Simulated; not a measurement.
**Run report: BClF$_{2}$, single-point calculation**

The run: single-point calculation of BClF$_{2}$. Method and program: PBE/def2-SVPD, RKS, dispersion D4.

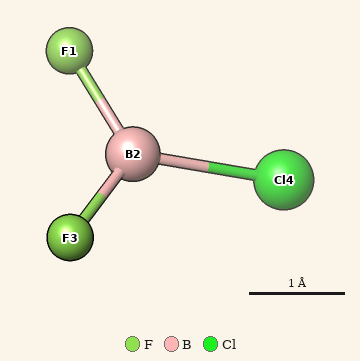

**Figure 1.** The structure (ball-and-stick view, seen at a tilt; atoms are numbered from 1 in the order of the input). Bond lengths as drawn: B–Cl 1.69 Å and B–F 1.31 to 1.32 Å.

The input
```yaml
crystal:
  periodic: [false, false, false]
  atoms:
    - {symbol: F, position_ang: [1.091160, -1.529220, 0.661380]}
    - {symbol: B, position_ang: [1.021760, -0.246600, 0.921660]}
    - {symbol: F, position_ang: [0.135920, 0.420650, 0.205010]}
    - {symbol: Cl, position_ang: [1.989620, 0.509070, 2.082200]}
basis:
  gaussian:
    orbitals: def2-SVPD
hamiltonian:
  xc: pbe
  dispersion: d4
```

Machine: 1 thread of Intel Xeon @ 2.50GHz (Skylake/Cascade Lake), 189 GiB of memory available, shared host.

Command:
```bash
dft run molecule.yaml --threads 1 --pin off --max-ram 2610MiB --events-out events.jsonl --progress --plain --runs-dir runs
```

Output
```
Functional definition: PBE
  name "PBE"
  parameter kappa = 0.804
  parameter beta = 0.06672455060314922
  exchange = pbe_x(kappa = kappa, mu = beta*pi^2/3)
  correlation = pbe_c(beta = beta)
805 factors; their error is unknown
mean field evaluation 1: about -18615.2055 eV, gradient 4.0e1 eV
mean field evaluation 2: about -18608.6643 eV, gradient 7.7e1 eV
mean field evaluation 4: about -18617.6192 eV, gradient 1.0e0 eV
mean field evaluation 8: about -18617.6234 eV, gradient 4.3e-2 eV
mean field -18617.59440435 eV, -684.1839749011 hartree, gradient 4.4e-5 eV, S^2 0.000000; 0 other end points of the search recorded, 0 dependent functions left out
reference -18617.59444751 eV, -684.1839764872 hartree; 20, 20 occupied and 73, 73 virtual orbitals, 805 factors
Total energy: -18617.65949899 eV, -684.1863670849 hartree
```

Key numbers

```csv
quantity,value
outcome,converged
total energy,−684.186367 hartree
SCF energy,−684.183976 hartree
dispersion energy,−0.002391 hartree
basis functions,93
SCF solution under orbital rotations,stable
wall time,2.9 s
peak memory,0.12 GiB
```
